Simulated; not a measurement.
```sh
dft run in.yaml --threads 2 --pin off --events-out ev --progress --plain --max-ram 4352MiB
```

```yaml
crystal:
  periodic: [false, false, false]
  atoms:
    - {symbol: C, position_ang: [-0.262018, 0.529735, -0.510460]}
    - {symbol: Si, position_ang: [1.411530, 0.070828, -0.839209]}
    - {symbol: O, position_ang: [-0.529025, -1.949426, 1.427497]}
    - {symbol: H, position_ang: [-1.088061, 0.054327, -1.044433]}
    - {symbol: H, position_ang: [-0.592955, 1.329581, 0.154704]}
    - {symbol: H, position_ang: [-0.429484, -1.119825, 0.906416]}
    - {symbol: H, position_ang: [2.116004, 1.064409, 0.124706]}
    - {symbol: H, position_ang: [0.195646, -2.471360, 1.070904]}
basis:
  gaussian: {orbitals: "def2-TZVPPD.json"}
total_charge: -1
hamiltonian: {xc: r2scan, dispersion: d4}
```

What structure does this define?

It has 8 atoms: 1 carbon, 5 hydrogen, 1 oxygen and 1 silicon (CH5OSi(-)). Judged by distances it falls into 2 fragments: CH3Si, H2O. The point group is C1. Coordination: 1 C trigonal planar; 1 Si bent; 1 O bent.

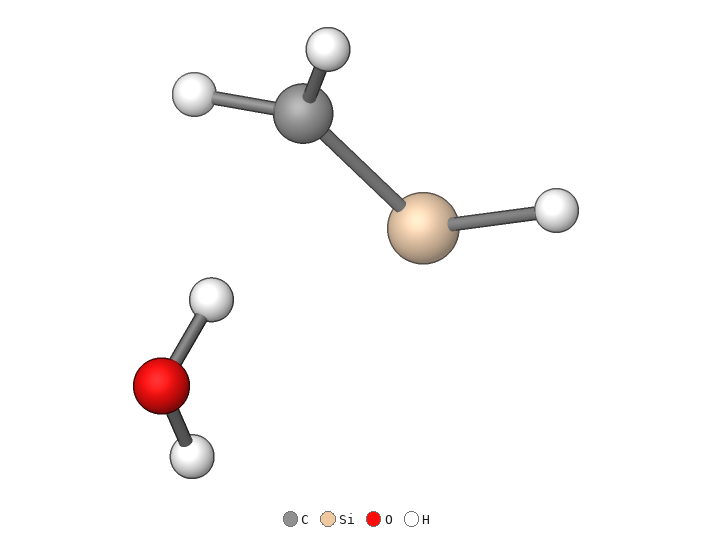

The r2SCAN-D4/def2-TZVPPD run behind this (8 atoms in its input) took 3.4 s on 2 threads of Arm Neoverse V2. The host was shared with other jobs. The program was a development build.
